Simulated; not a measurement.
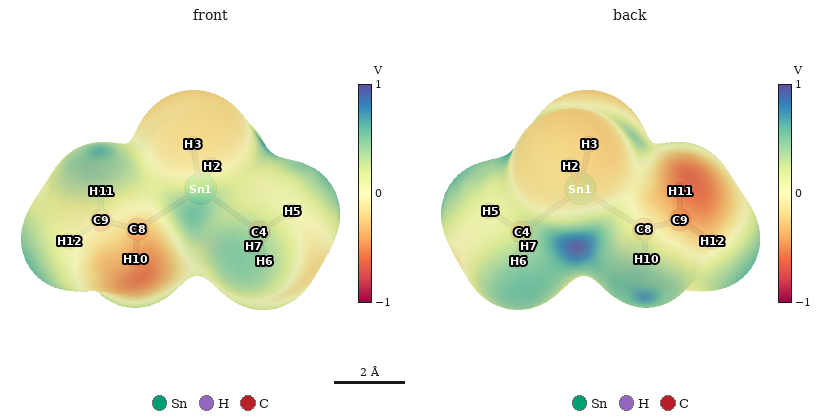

Figure. C3H8Sn (SnH2Me(vinyl)). The electrostatic potential painted on the density surface at 0.001 e/bohr³, seen from the front and from behind; the colour scale runs from red (negative) to blue (positive).

Geometry: PBE-D4/def2-SVP; core potentials replace the inner electrons of Sn.

All numbers below come from RKS PBE0-D4/def2-TZVP.

```yaml
atoms:
  - { symbol: Sn, position_ang: [0.4715, 0.4620, 0.7206] }
  - { symbol: H, position_ang: [0.2371, 0.7650, 2.4130] }
  - { symbol: H, position_ang: [2.1593, 0.2298, 0.3963] }
  - { symbol: C, position_ang: [-0.2978, 2.1449, -0.4179] }
  - { symbol: H, position_ang: [0.2252, 3.0744, -0.1219] }
  - { symbol: H, position_ang: [-1.3813, 2.2646, -0.2256] }
  - { symbol: H, position_ang: [-0.1398, 1.9667, -1.4987] }
  - { symbol: C, position_ang: [-0.5329, -1.3582, 0.1456] }
  - { symbol: C, position_ang: [0.1081, -2.4019, -0.4123] }
  - { symbol: H, position_ang: [-1.6244, -1.4291, 0.3112] }
  - { symbol: H, position_ang: [1.1966, -2.3924, -0.6011] }
  - { symbol: H, position_ang: [-0.4216, -3.3258, -0.7093] }
```

### Describe the electrostatic potential map.

The most negative region (about −0.6 V) lies over the π face of C8 and C9, the most positive (about +0.8 V) over Sn1.

The PBE0-D4/def2-TZVP single point behind this (12 atoms in its input) needed 8.1 s of wall time on 4 threads of Intel Xeon at 2.5 GHz. Command: `dft run in.yaml --threads 4 --pin off --events-out ev --progress --plain --max-ram 3916MiB`. The host was shared, so the time is rough. The program was a development build.
